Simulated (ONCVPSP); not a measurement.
# Pseudopotential generation for Si: ONCV, PBE

Task: generate the file, and judge it by its errors in other configurations, its logarithmic derivatives, its ghosts and its cutoff.

Method: ONCVPSP 4.0.1.1 (patched build), PBE, scalar-relativistic.

### Step 1. Settings

Typed settings, in words:

```json
{
  "element": "silicon (Si, Z = 14)",
  "type": "optimised norm-conserving Vanderbilt (ONCV)",
  "frozen core": "[He]",
  "valence charge": "12",
  "reference configuration": "2s2 2p6 3s2 3p2",
  "partial waves": "2s+3s: rc 1.15 bohr, ncon 4, nbas 8, qcut 10.2 1/bohr, 2 projectors; 2p+3p: rc 0.85 bohr, ncon 4, nbas 8, qcut 16.9 1/bohr, 2 projectors; d scattering state at 0.17 Ha: rc 1.15 bohr, ncon 3, nbas 7, qcut 9 1/bohr, 1 projector",
  "local potential": "polynomial inside 0.80 bohr (lpopt 5, dvloc0 4 Ha)",
  "core correction": "polynomial model core, fcfact 0.25"
}
```

The nodes and maxima of the atom's own shells, from an earlier all-electron run, set the scale for the radii.

All-electron outer shells of the reference configuration (PBE, scalar-relativistic, ld1.x):

```tsv
shell	level (eV)	outermost node (bohr)	outermost maximum (bohr)
1s	-1785.94	–	0.07
2s	-139.50	0.15	0.45
2p	-95.56	–	0.39
3s	-10.81	0.72	1.80
3p	-4.08	0.72	2.17
```

### Step 2. The generation run

Si.dat

```
# ATOM AND REFERENCE CONFIGURATION
# atsym  z   nc   nv     iexc    psfile
  Si 14.00    1    4        4      upf
#
#   n    l    f
    1    0    2.00
    2    0    2.00
    2    1    6.00
    3    0    2.00
    3    1    2.00
#
# PSEUDOPOTENTIAL AND OPTIMIZATION
# lmax
    2
#
#   l,   rc,      ep,       ncon, nbas, qcut
    0    1.15    0.00    4    8   10.20
    1    0.85    0.00    4    8   16.90
    2    1.15    0.17    3    7    9.00
#
# LOCAL POTENTIAL
# lloc, lpopt,  rc(5),   dvloc0
    4    5    0.80    4.00
#
# VANDERBILT-KLEINMAN-BYLANDER PROJECTORs
# l, nproj, debl
    0    2    2.30
    1    2    1.20
    2    1    3.10
#
# MODEL CORE CHARGE
# icmod, fcfact, rcfact
    1    0.25    0.00
#
# LOG DERIVATIVE ANALYSIS
# epsh1, epsh2, depsh
   -7.00    5.00    0.04
#
# OUTPUT GRID
# rlmax, drl
    6.00    0.01
#
# TEST CONFIGURATIONS
# ncnf
    4
# nvcnf
#   n    l    f
    4
    2    0    2.00
    2    1    6.00
    3    0    2.00
    3    1    1.00
#
    4
    2    0    2.00
    2    1    6.00
    3    0    2.00
    3    1    0.00
#
    4
    2    0    2.00
    2    1    6.00
    3    0    1.00
    3    1    0.00
#
    4
    2    0    2.00
    2    1    5.00
    3    0    2.00
    3    1    2.00
#
```

Command:

```console
$ oncvpsp.x < Si.dat > Si.out
```

The output, Si.out (without the consistency checks and plot data):

```text
ONCVPSP  (Optimized Norm-Conservinng Vanderbilt PSeudopotential)
scalar-relativistic version 4.0.1.1, modified

#   n    l    f        energy (Ha)
    1    0    2.00    -6.5631993E+01
    2    0    2.00    -5.1265474E+00
    2    1    6.00    -3.5117357E+00
    3    0    2.00    -3.9736459E-01
    3    1    2.00    -1.4998149E-01

Reference configufation results
  iterations    26
  all-electron total energy (Ha)   -2.89836820D+02

Begin loop to  construct optimized pseudo wave functions
and semi-local pseudopoentials for all angular momenta

Calculating optimized projector #   1

 for l=   0

    Fraction of norm inside rc  0.974884
    Optimizing pswf for qcut=  10.18 a_B^-1,  ecut=  51.84 Ha
    Residual kinetic energy error=  6.43D-07 Ha

    Energy error per electron        Cutoff
         Ha          eV             Ha
         0.01000     0.27211       24.90
         0.00100     0.02721       32.84
         0.00010     0.00272       39.67
         0.00001     0.00027       45.51

Calculating optimized projector #   2

 for l=   0

    Fraction of norm inside rc  0.078553
    Optimizing pswf for qcut=  10.18 a_B^-1,  ecut=  51.84 Ha
    Residual kinetic energy error=  5.65D-07 Ha

    Energy error per electron        Cutoff
         Ha          eV             Ha
         0.01000     0.27211       17.70
         0.00100     0.02721       25.10
         0.00010     0.00272       31.05
         0.00001     0.00027       35.79

Calculating optimized projector #   1

 for l=   1

    Fraction of norm inside rc  0.875132
    Optimizing pswf for qcut=  16.91 a_B^-1,  ecut= 143.02 Ha
    Residual kinetic energy error=  3.21D-06 Ha

    Energy error per electron        Cutoff
         Ha          eV             Ha
         0.01000     0.27211       92.00
         0.00100     0.02721      110.42
         0.00010     0.00272      124.69
         0.00001     0.00027      136.26

Calculating optimized projector #   2

 for l=   1

    Fraction of norm inside rc  0.023185
    Optimizing pswf for qcut=  16.91 a_B^-1,  ecut= 143.02 Ha
    Residual kinetic energy error=  9.54D-07 Ha

    Energy error per electron        Cutoff
         Ha          eV             Ha
         0.01000     0.27211       67.09
         0.00100     0.02721       92.54
         0.00010     0.00272      112.73
         0.00001     0.00027      129.25

   Wellstate for l =  2  n =  3
     eigenvalue =   0.1700
     asymptotic potential =   0.6700
     half-point radius =  7.2762

Calculating optimized projector #   1

 for l=   2

    Fraction of norm inside rc  0.015245
    Optimizing pswf for qcut=   8.99 a_B^-1,  ecut=  40.38 Ha
    Residual kinetic energy error=  2.61D-06 Ha

    Energy error per electron        Cutoff
         Ha          eV             Ha
         0.01000     0.27211        7.04
         0.00100     0.02721       18.07
         0.00010     0.00272       28.13
         0.00001     0.00027       35.84

Construct Vanderbilt / Kleinmman-Bylander projectors

B matrix Hermiticity error, ll=   0
   1   2    4.8895E-04

  Orthonormal projector coefficients -2.0826E+00  1.8093E+00

B matrix Hermiticity error, ll=   1
   1   2    2.5981E-04

  Orthonormal projector coefficients -2.1490E+01 -5.9655E+00

Model core correction analysis
  based on d2Exc/dn_idn_j

d2excae - all-electron derivatives

   -8.386202D-02   -7.523326D-02   -3.665883D-03   -1.808965D-03
   -7.529472D-02   -8.148113D-02   -3.572632D-03   -2.398303D-03
   -4.753555D-03   -4.630201D-03   -9.417333D-05   -1.070999D-05
   -2.342690D-03   -2.919979D-03   -5.974951D-05   -4.363105D-05

d2excps - pseudofunction derivatives with no core correction

   -8.575294D-02   -7.926935D-02   -4.172395D-03   -2.223072D-03
   -7.933091D-02   -8.251039D-02   -3.703348D-03   -2.412939D-03
   -5.260561D-03   -4.761162D-03   -1.488216D-04   -3.357508D-05
   -2.756920D-03   -2.934716D-03   -8.265194D-05   -4.525923D-05

rms 2nd derivative error    1.543357E-03

Polynomial model core charge

d2excps - pseudofunction derivatives with core correction

   -7.713800D-02   -7.808351D-02   -3.408337D-03   -2.145998D-03
   -7.814317D-02   -8.252818D-02   -3.581737D-03   -2.395573D-03
   -4.496087D-03   -4.639541D-03   -8.160618D-05   -2.635849D-05
   -2.679733D-03   -2.917346D-03   -7.543527D-05   -4.373003D-05

rms 2nd derivative error    1.982847E-03

Pseudoatom total energy -101.159766

Diagnostic tests using Vanderbilt-Kleinman-Bylander pseudopotentials
  1 or more projectors used as specified by nproj input data

   l    rcore       rmatch      e in        delta e   norm test  slope test

   0   1.1559432   1.1910402  -5.1265474   0.0000114   1.0002152   1.0001847
   0   1.1559432   1.1910402  -0.3973646   0.0000062   1.0000310   1.0000231

   1   0.8519998   0.8778683  -3.5117357  -0.0000290   1.0001770   1.0002072
   1   0.8519998   0.8778683  -0.1499815   0.0000132   1.0001116   1.0001067

   2   1.1559432   1.1910402   0.1700000  -0.0001079   1.0000075   1.0000075

 Testing for bound ghosts
   n   l    E NL Schr. Eq   E Basis Diag.   E Cutoff

   1   0       -5.126536       -5.126535    197.87
   2   0       -0.397358       -0.286855    197.87

   2   1       -3.511765       -3.511321    417.48
   3   1       -0.149968        0.545984    417.48

 Testing for highly-localized positive-energy ghosts
       l    <radius>/rc     E Basis Diag.   E Cutoff

Test configuration 0

   n   l     f        eae           eps        diff
   1   0  2.0000  -65.63199305
   2   0  2.0000   -5.12654738   -5.12653600    1.14D-05
   2   1  6.0000   -3.51173570   -3.51176472   -2.90D-05
   3   0  2.0000   -0.39736459   -0.39735838    6.21D-06
   3   1  2.0000   -0.14998149   -0.14996831    1.32D-05

    Total energies and differences
      AE_ref= -2.89836820D+02  AE_tst= -2.89836820D+02  dif=  0.00D+00
      PS_ref= -1.01159766D+02  PS_tst= -1.01159766D+02  dif=  4.26D-13
      PSP excitation error= -4.26D-13

Test configuration 1

   n   l     f        eae           eps        diff
   1   0  2.0000  -65.98789348
   2   0  2.0000   -5.47570426   -5.47560526    9.90D-05
   2   1  6.0000   -3.86146401   -3.86083009    6.34D-04
   3   0  2.0000   -0.69950321   -0.69949048    1.27D-05
   3   1  1.0000   -0.42834919   -0.42829902    5.02D-05

    Total energies and differences
      AE_ref= -2.89836820D+02  AE_tst= -2.89552380D+02  dif=  2.84D-01
      PS_ref= -1.01159766D+02  PS_tst= -1.00875340D+02  dif=  2.84D-01
      PSP excitation error=  1.44D-05

Test configuration 2

   n   l     f        eae           eps        diff
   1   0  2.0000  -66.43699071
   2   0  2.0000   -5.90942986   -5.90932587    1.04D-04
   2   1  6.0000   -4.29635628   -4.29448762    1.87D-03
   3   0  2.0000   -1.04868596   -1.04864630    3.97D-05

    Total energies and differences
      AE_ref= -2.89836820D+02  AE_tst= -2.88964655D+02  dif=  8.72D-01
      PS_ref= -1.01159766D+02  PS_tst= -1.00287686D+02  dif=  8.72D-01
      PSP excitation error=  8.64D-05

Test configuration 3

   n   l     f        eae           eps        diff
   1   0  2.0000  -67.01663042
   2   0  2.0000   -6.46352154   -6.46544872   -1.93D-03
   2   1  6.0000   -4.85157200   -4.85021281    1.36D-03
   3   0  1.0000   -1.45115744   -1.45128807   -1.31D-04

    Total energies and differences
      AE_ref= -2.89836820D+02  AE_tst= -2.87716225D+02  dif=  2.12D+00
      PS_ref= -1.01159766D+02  PS_tst= -9.90391837D+01  dif=  2.12D+00
      PSP excitation error=  1.32D-05

Test configuration 4

   n   l     f        eae           eps        diff
   1   0  2.0000  -67.08579023
   2   0  2.0000   -6.17864423   -6.18656304   -7.92D-03
   2   1  5.0000   -4.60509380   -4.58009510    2.50D-02
   3   0  2.0000   -0.81930146   -0.82024452   -9.43D-04
   3   1  2.0000   -0.51651766   -0.51540418    1.11D-03

    Total energies and differences
      AE_ref= -2.89836820D+02  AE_tst= -2.85792730D+02  dif=  4.04D+00
      PS_ref= -1.01159766D+02  PS_tst= -9.71264846D+01  dif=  4.03D+00
      PSP excitation error=  1.08D-02
```

Wall time 3.2 s (1 thread of Neoverse-V2, shared host).

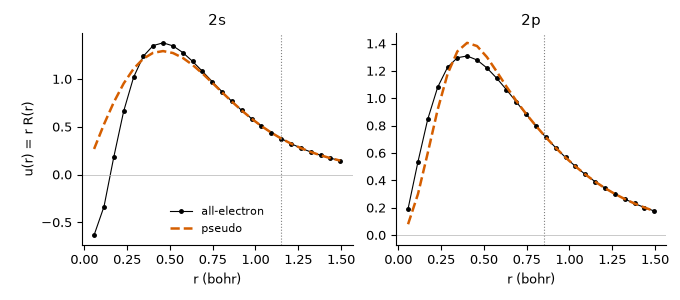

Bound waves of the atom and their pseudo partners (2s, 2p), with the matching radii dotted. The curves join 26 sampled radii.

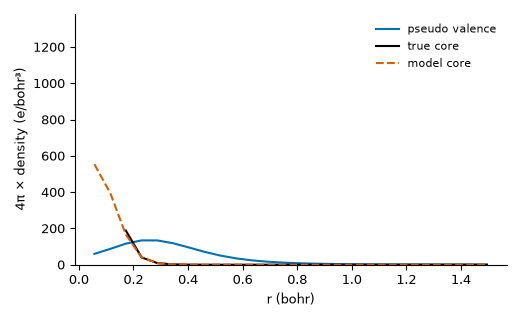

Valence density, true core and model core. The true core is left out near the nucleus, where the program caps it.

### Step 3. Transferability, from the output's test configurations

The tests as a table, with energies relative to 2s2 2p6 3s2 3p2.

| valence configuration | charge | ΔE all-electron (eV) | error AE − PS (meV) |
| --- | --- | --- | --- |
| 2s2 2p6 3s2 3p1 | +1 | 7.740 | +0.4 |
| 2s2 2p6 3s2 3p0 | +2 | 23.733 | +2.4 |
| 2s2 2p6 3s1 3p0 | +3 | 57.704 | +0.4 |
| 2s2 2p5 3s2 3p2 | +1 | 110.045 | +294 |

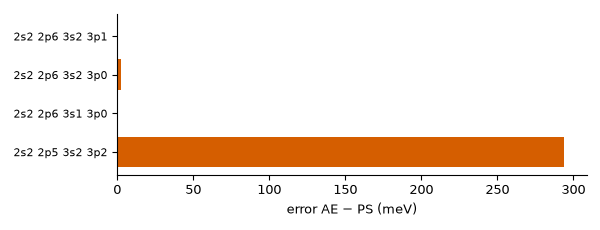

Error of the potential in each test configuration.

### Step 4. Scattering by logarithmic derivatives

Taken from the files of the generation run. The phase is arctan(r·R′/R) of the radial function R, unwrapped, with energies in Ha. A pole is an energy at which the radial function vanishes at the test radius. The pseudo phase is shifted by a multiple of π to meet the all-electron one at the reference energy. Levels narrower than the energy grid can be missing from the poles. The last column is the largest difference on the grid between −0.5 and +0.5 Ha.

| channel | radius (bohr) | reference (Ha) | poles AE | poles PS | window around the reference with phases within 0.05 rad (Ha) | largest difference near zero (rad) |
| --- | --- | --- | --- | --- | --- | --- |
| s | 1.17 | -0.40 | -4.76 | -4.76 | the whole range | 0.000 |
| p | 0.86 | -0.15 | -1.93 | -1.93 | the whole range | 0.000 |
| d | 1.17 | 0.17 | none | none | the whole range | 0.000 |

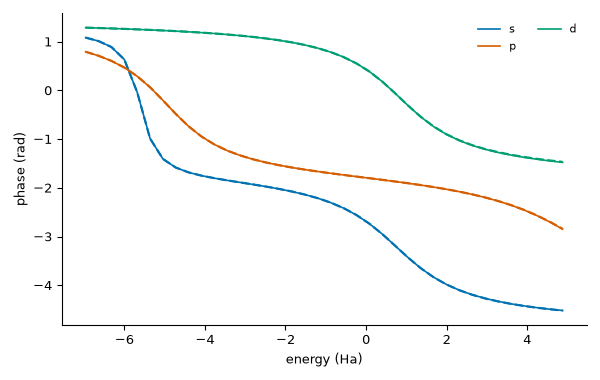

All-electron (solid) and pseudo (dashed) phases against energy.

### Step 5. Convergence and ghost test

From the same output: the cutoffs (Ha) at which the residual kinetic energy of the hardest occupied pseudo-wave falls to 1 and 0.1 mHa per electron are 110 Ha and 125 Ha.

The program's own ghost test: no bound ghost flagged; no localised positive-energy state flagged.

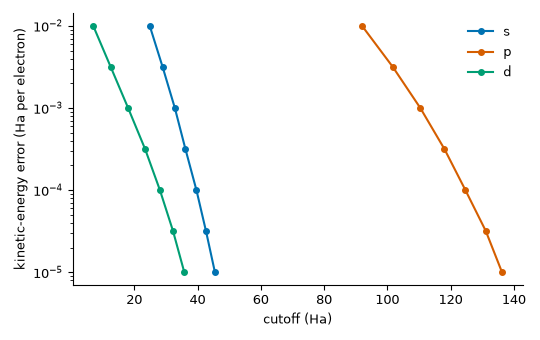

Convergence profile of the first projector's wave in each channel.

### Step 6. Outcome

```
                                                quantity                          value
  cutoffs for 1 and 0.1 mHa per electron, occupied waves              110 Ha and 125 Ha
                                            bound ghosts                     none found
                                          GHOST(+) flags             none at low energy
                            largest test error (AE − PS)  +294 meV, for 2s2 2p5 3s2 3p2
largest phase difference near zero energy, channels read                      0.000 rad
 rms error of d²Exc/dn², without and with the model core              1.54 and 1.98 mHa
```

By total energies transferability is fair for so large an energy: the largest error is 294 meV on 110.0 eV, for 2s2 2p5 3s2 3p2. That test lies far up in energy; among those under 40 eV, nearer to bonding, the largest error is 2.4 meV. It counts as very hard, with 110 Ha needed at the looser tolerance. At the looser tolerance the 2p wave is the slowest; 3p needs 93 Ha. No bound ghost shows below the valence levels. Near zero energy the phases of the channels with partial waves agree within 0.001 rad.
